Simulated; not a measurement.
C₂₀H₄ClCrF₈N₄ (CrCl octafluoroporphyrin) (quartet)

Input

```
crystal:
  periodic: [false, false, false]
  atoms:
    - {symbol: F, position_ang: [-2.538659, 4.858266, -0.066854]}
    - {symbol: C, position_ang: [-1.514683, 4.010576, -0.065665]}
    - {symbol: C, position_ang: [-0.168352, 4.283262, -0.066528]}
    - {symbol: F, position_ang: [0.445420, 5.462384, -0.068891]}
    - {symbol: C, position_ang: [0.517808, 3.011315, -0.071459]}
    - {symbol: C, position_ang: [1.904245, 2.874684, -0.063488]}
    - {symbol: C, position_ang: [2.569185, 1.650434, -0.072826]}
    - {symbol: N, position_ang: [1.979580, 0.401665, -0.088719]}
    - {symbol: C, position_ang: [3.008375, -0.519591, -0.072801]}
    - {symbol: C, position_ang: [2.871990, -1.906026, -0.063453]}
    - {symbol: C, position_ang: [1.647711, -2.570905, -0.070600]}
    - {symbol: N, position_ang: [0.398980, -1.981379, -0.085777]}
    - {symbol: C, position_ang: [-0.522260, -3.010206, -0.068680]}
    - {symbol: C, position_ang: [-1.908708, -2.873648, -0.059786]}
    - {symbol: C, position_ang: [-2.573570, -1.649447, -0.069167]}
    - {symbol: N, position_ang: [-1.984122, -0.400488, -0.085379]}
    - {symbol: C, position_ang: [-3.012870, 0.520607, -0.069440]}
    - {symbol: C, position_ang: [-2.876520, 1.907103, -0.060829]}
    - {symbol: C, position_ang: [-1.652273, 2.572017, -0.069993]}
    - {symbol: N, position_ang: [-0.403385, 1.982428, -0.087672]}
    - {symbol: C, position_ang: [-4.284985, -0.165519, -0.064666]}
    - {symbol: F, position_ang: [-5.464229, 0.447769, -0.067478]}
    - {symbol: C, position_ang: [-4.011989, -1.511817, -0.064276]}
    - {symbol: F, position_ang: [-4.859776, -2.535823, -0.066458]}
    - {symbol: C, position_ang: [0.163896, -4.282107, -0.064008]}
    - {symbol: F, position_ang: [-0.449851, -5.461277, -0.065926]}
    - {symbol: C, position_ang: [1.510290, -4.009482, -0.065642]}
    - {symbol: F, position_ang: [2.534286, -4.857170, -0.069082]}
    - {symbol: C, position_ang: [4.280424, 0.166582, -0.069770]}
    - {symbol: F, position_ang: [5.459305, -0.447568, -0.072751]}
    - {symbol: C, position_ang: [4.007787, 1.512884, -0.069567]}
    - {symbol: F, position_ang: [4.855549, 2.536885, -0.072360]}
    - {symbol: H, position_ang: [2.511438, 3.790106, -0.049979]}
    - {symbol: H, position_ang: [3.787327, -2.513336, -0.049989]}
    - {symbol: H, position_ang: [-2.516045, -3.788966, -0.045204]}
    - {symbol: H, position_ang: [-3.791986, 2.514179, -0.046426]}
    - {symbol: Cr, position_ang: [-0.002024, 0.000850, 0.154554]}
    - {symbol: Cl, position_ang: [-0.000809, 0.002857, 2.346534]}
basis:
  gaussian: {orbitals: def2-SVP, fitting: {mean_field: def2-universal-jkfit}, initial_orbitals: start.molden}
magnetization: {spin_polarized: true, initial_magnetization: 3}
hamiltonian: {xc: pbe0, dispersion: d4}
scf: {omitted_lower_state_checks: [starts]}
output: {forces: true, orbitals: {seedname: orbitals}}
```

Run with:

```sh
dft run in.yaml --threads 2 --pin off --events-out ev --progress --plain --max-ram 20480MiB --backend cuda --devices 0, --max-vram 18GiB
```

Geometry: PBE-D4/def2-SVP; ⟨S²⟩ = 3.81, above the pure value of 3.75; not at a stationary point (largest force 0.8 eV/Å).

All numbers below come from UKS PBE0-D4/def2-SVP.

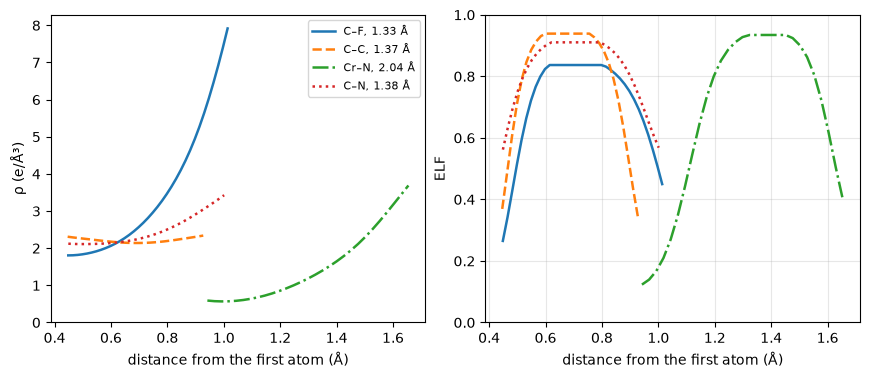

Figure 1. Electron density and electron localisation function along straight lines between neighbouring atoms. The curves leave out the atomic cores.

Question: What can be read from the curves?

Answer: C–F (1.33 Å): the density is about 2.4 e/Å³ at the midpoint; the ELF peaks at about 0.85 between the atoms; a polar covalent bond.
C–C (1.37 Å): ρ is about 2.1 e/Å³ halfway; the ELF peaks at about 0.95 between the atoms, as expected for a covalent bond.
Cr–N (2.04 Å): ρ at the midpoint is about 0.57 e/Å³; the ELF peaks at about 0.95 in the valence shell of N, 0.7 Å from its nucleus, and is about 0.20 at the midpoint.
C–N (1.38 Å): ρ at the midpoint is about 2.2 e/Å³; the ELF peaks at about 0.90 between the atoms, as expected for a covalent bond.

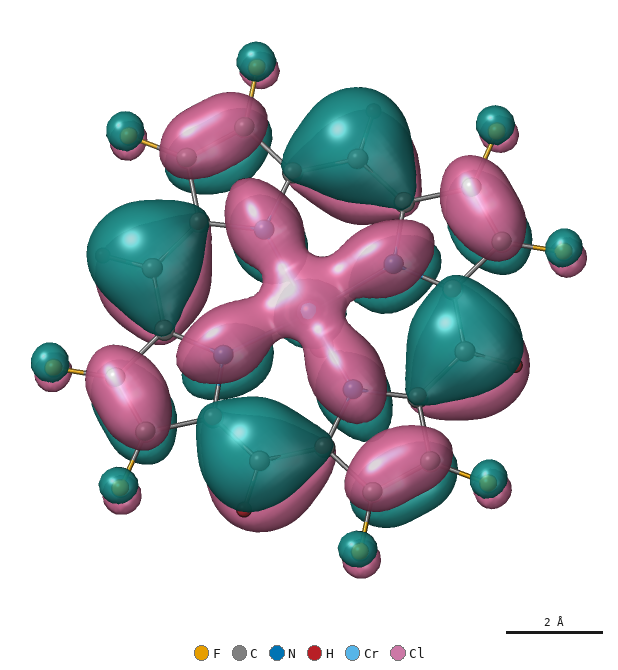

Figure 2. The HOMO−1 (β) at ±0.04 Å⁻³ᐟ² (teal and pink are the two phases), seen at a tilt.

Question: Describe this orbital and give its energy.

Answer: No atom holds more than about 15 % of it (Hirshfeld); by element the shares are C 75 % and N 15 %. Its energy is −6.74 eV.

Timing: the PBE0-D4/def2-SVP single point behind this (38 atoms in its input) took 12 s on one NVIDIA H100 GPU, with 2 threads of AMD EPYC 7R13. The host and GPU were shared, so the time is rough. The program was a development build.
